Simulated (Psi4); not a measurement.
**BH3O (SMILES [H]B([H])O): a chain of runs**

Aim: a geometry optimisation (PBE0/3-21G), then the harmonic vibrations of BH3O. The job is set up through an ASE script.

The calculation is run with Psi4 1.11.

## Step 1: The molecule

BH3O has 5 atoms, charge 0, and is taken as a singlet. As SMILES, `[H]B([H])O`. The shape comes from GFN2-xTB (4 decimals), which is rough for such elements, and wasn't checked as a minimum. The run starts from this shape.

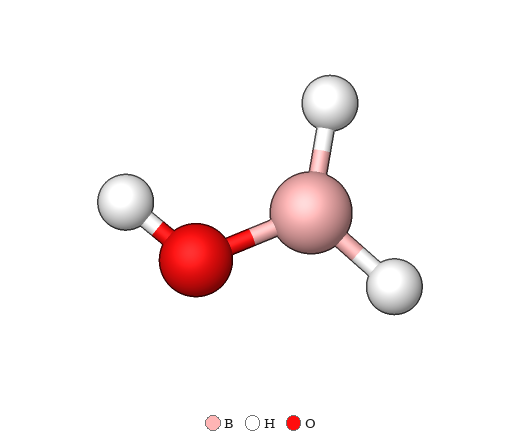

Viewed from a chosen angle; boron pink, hydrogen white, oxygen red.

## Step 2: A geometry optimisation at PBE0/3-21G (density fitting) (run 1)

bh3o.sdf

```

     RDKit          3D

  5  4  0  0  0  0  0  0  0  0999 V2000
    0.2710    0.3025   -0.1085 B   0  0  0  0  0  0  0  0  0  0  0  0
    1.4036    0.3900   -0.3956 H   0  0  0  0  0  0  0  0  0  0  0  0
   -0.4329    1.2514   -0.0807 H   0  0  0  0  0  0  0  0  0  0  0  0
   -0.1594   -0.9187    0.1745 O   0  0  0  0  0  0  0  0  0  0  0  0
   -1.0822   -1.0252    0.4103 H   0  0  0  0  0  0  0  0  0  0  0  0
  2  1  1  0
  3  1  1  0
  4  1  1  0
  5  4  1  0
M  END
$$$$
```

bh3o_ase.py

```python
import numpy as np
from ase.calculators.psi4 import Psi4
from ase.io import read
from ase.optimize import LBFGS

a = read('bh3o.sdf')
calc = Psi4(atoms=a, method='pbe0', basis='3-21G', memory='1600MB', num_threads=1, charge=0, multiplicity=1, label='psi4-calc')
a.calc = calc

opt = LBFGS(a)
done = opt.run(fmax=0.01, steps=40)
print('converged:', done)
for s, p in zip(a.symbols, a.positions):
    print(f'{s:2s} {p[0]:12.6f} {p[1]:12.6f} {p[2]:12.6f}')
```

Command:

```console
$ python bh3o_ase.py
```

psi4-calc.dat:

```text
gradient() will perform analytic gradient computation.

   => Loading Basis Set <=

    Name: 3-21G
    Role: ORBITAL
    Keyword: BASIS

         ---------------------------------------------------------
                                   SCF
                              RKS Reference
                        1 Threads,   1525 MiB Core
         ---------------------------------------------------------

  ==> Geometry <==

    Molecular point group: c1
    Full point group: C1

    Geometry (in Angstrom), charge = 0, multiplicity = 1:

       Center              X                  Y                   Z               Mass
    ------------   -----------------  -----------------  -----------------  -----------------
         B            0.269550819192     0.686007446079    -0.165869926573    11.009305360000
         H            1.424987573603     0.763760074190    -0.454954486700     1.007825032230
         H           -0.460426305044     1.640914344161    -0.131348334205     1.007825032230
         O           -0.175322187545    -0.580800512848     0.127730119145    15.994914619570
         H           -1.126597190075    -0.680774827332     0.371067366890     1.007825032230

  Running in c1 symmetry.

[... 79 lines left out ...]
    Weights Tolerance      =       1.00E-15
[... 57 lines left out ...]
   @DF-RKS iter   1:  -101.14828751563573   -5.02249e-01   1.74076e-02 DIIS/ADIIS
[... 2 lines left out ...]
   @DF-RKS iter   4:  -101.21706888049175   -2.24503e-03   3.34079e-04 DIIS/ADIIS
[... 2 lines left out ...]
   @DF-RKS iter   7:  -101.21710657675207   -6.87625e-09   1.96506e-07 DIIS
[... 2 lines left out ...]
  Energy and wave function converged.
[... 34 lines left out ...]
    Nuclear Repulsion Energy =             29.8815501716433438
[... 2 lines left out ...]
    DFT Exchange-Correlation Energy =     -10.2982966510433496
[... 2 lines left out ...]
    Total Energy =                       -101.2171065767744977
[... 16 lines left out ...]
 Dipole Z            :          0.2345109           -0.0429802            0.1915307
[... 58 lines left out ...]
  ==> DFT Potential <==

   => LibXC <=

    Version 7.1.2

   => Composite Functional: PBE0 <=

    PBE0 Hyb-GGA Exchange-Correlation Functional

    Deriv               =              1
    GGA                 =           TRUE
    Meta                =          FALSE

    Exchange Hybrid     =           TRUE
    MP2 Hybrid          =          FALSE

   => Exchange Functionals <=

    0.7500   Perdew, Burke & Ernzerhof

   => Exact (HF) Exchange <=

    0.2500               HF

   => Correlation Functionals <=

    1.0000   Perdew, Burke & Ernzerhof

   => LibXC Density Thresholds  <==

    XC_HYB_GGA_XC_PBEH:  1.00E-15

   => Molecular Quadrature <=

    Radial Scheme          =       TREUTLER
    Pruning Scheme         =           NONE
    Nuclear Scheme         =       TREUTLER

    Blocking Scheme        =         OCTREE
    BS radius alpha        =              1
    Pruning alpha          =              1
    Radial Points          =             75
    Spherical Points       =            302
    Total Points           =         108757
    Total Blocks           =            866
    Max Points             =            256
    Max Functions          =             24
    Weights Tolerance      =       1.00E-15

  -Total Gradient:
     Atom            X                  Y                   Z
    ------   -----------------  -----------------  -----------------
       1        0.000009792218    -0.000122700479     0.000028195414
       2       -0.000092781195     0.000119317201     0.000001756503
       3        0.000110439608    -0.000103889457    -0.000016427007
       4        0.000019128547     0.000074736805    -0.000022349244
       5       -0.000030945434     0.000033042236     0.000005009289

	total time  =          1 seconds =       0.02 minutes
```

On the terminal:

```text
Step     Time          Energy          fmax
LBFGS:    0 18:50:17    -2754.165033        2.079740
LBFGS:    1 18:50:19    -2754.235925        0.829219
LBFGS:    2 18:50:20    -2754.250578        0.394333
LBFGS:    3 18:50:21    -2754.256329        0.111875
LBFGS:    4 18:50:22    -2754.256929        0.090861
LBFGS:    5 18:50:23    -2754.257437        0.061043
LBFGS:    6 18:50:25    -2754.257611        0.028621
LBFGS:    7 18:50:26    -2754.257658        0.024978
LBFGS:    8 18:50:27    -2754.257681        0.025074
LBFGS:    9 18:50:28    -2754.257717        0.023055
LBFGS:   10 18:50:29    -2754.257746        0.017413
LBFGS:   11 18:50:31    -2754.257759        0.007842
converged: True
B      0.283064     0.320182    -0.115178
H      1.438501     0.397934    -0.404262
H     -0.446913     1.275089    -0.080656
O     -0.161809    -0.946626     0.178422
H     -1.113084    -1.046601     0.421760
```

Run time: 16 s. Hardware: 1 thread of Intel Xeon 6975P-C (Granite Rapids), shared host; peak memory 0.43 GiB.

Steps, from the record of the run:

```csv
step,energy from the first frame kept (eV),largest force (eV/Å)
0,0.0000,2.0797
1,-0.0709,0.8292
2,-0.0855,0.3943
3,-0.0913,0.1119
4,-0.0919,0.0909
5,-0.0924,0.0610
6,-0.0926,0.0286
7,-0.0926,0.0250
8,-0.0926,0.0251
9,-0.0927,0.0231
10,-0.0927,0.0174
11,-0.0927,0.0078
```

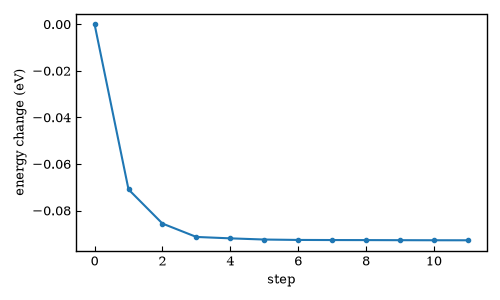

Energy along the run.

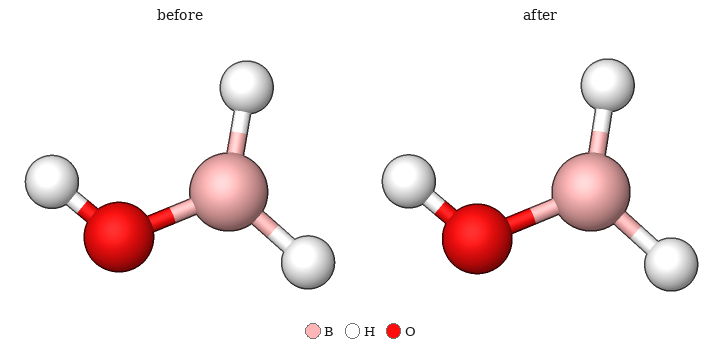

Before and after, at one scale.

After the run. Bond lengths: B1–O4 1.374 Å, B1–H2 1.194 Å, B1–H3 1.202 Å, O4–H5 0.987 Å. Angles: B1–O4–H5 117.3°, H2–B1–O4 115.2°, H3–B1–O4 122.0°, H2–B1–H3 122.9°.

## Step 3: The harmonic vibrations at PBE0/3-21G (density fitting) (run 2)

bh3o.xyz

```xyz
5
BH3O
B      0.280260     0.328231    -0.114914
H      1.435696     0.405984    -0.403999
H     -0.449718     1.283138    -0.080392
O     -0.164613    -0.938577     0.178686
H     -1.115888    -1.038551     0.422023
```

run.py

```python
import numpy as np
from ase.calculators.psi4 import Psi4
from ase.io import read
from ase.vibrations import Vibrations

atoms = read('bh3o.xyz')
calc = Psi4(atoms=atoms, method='pbe0', basis='3-21G', memory='1600MB', num_threads=1, charge=0, multiplicity=1, label='calc')
atoms.calc = calc

vib = Vibrations(atoms, delta=0.005)
vib.run()
vib.summary()
```

Command:

```console
$ python run.py
```

calc.dat (excerpt; [...] marks lines left out):

```text
[...]
  Running in c1 symmetry.
[...]
   @DF-RKS iter   1:  -101.14826369188440   -5.02948e-01   1.74015e-02 ADIIS/DIIS
[...]
   @DF-RKS iter   7:  -101.21710448508851   -6.91040e-09   1.97276e-07 DIIS
[...]
  -Total Gradient:
     Atom            X                  Y                   Z
    ------   -----------------  -----------------  -----------------
       1        0.000106755061    -0.000124231347     0.000024093971
       2       -0.000080283766     0.000141806169     0.000073926037
       3        0.000090191344    -0.000118379043    -0.000060689664
       4        0.000953392920     0.000233967604    -0.000477815027
       5       -0.001054416833    -0.000132553223     0.000437054226
[...]
```

Standard output:

```text
---------------------
  #    meV     cm^-1
---------------------
  0    4.5i     35.9i
  1    2.1i     16.8i
  2    0.9i      7.5i
  3    0.1i      0.5i
  4    0.0       0.3
  5    0.1       0.6
  6   98.9     797.5
  7  113.0     911.6
  8  134.6    1085.7
  9  143.1    1154.5
 10  149.8    1208.2
 11  174.8    1410.2
 12  324.6    2617.9
 13  338.8    2732.4
 14  447.1    3606.4
---------------------
Zero-point energy: 0.962 eV
```

It took 39 s on 1 thread of Intel Xeon 6975P-C (Granite Rapids), shared host; peak memory 0.7 GiB.

## Step 4: Results

| quantity | value |
| --- | --- |
| run 1, PBE0/3-21G: total energy at the end | -101.21711 Eh |
| run 1, PBE0/3-21G: dipole moment | 2.01 D |
| run 1, PBE0/3-21G: HOMO energy | -8.56 eV |
| run 1, PBE0/3-21G: LUMO energy | 0.03 eV |
| run 1, PBE0/3-21G: HOMO–LUMO gap | 8.59 eV |

**Reading.** The optimisation (run 1, PBE0/3-21G) took 11 steps and changed the energy by -0.093 eV.
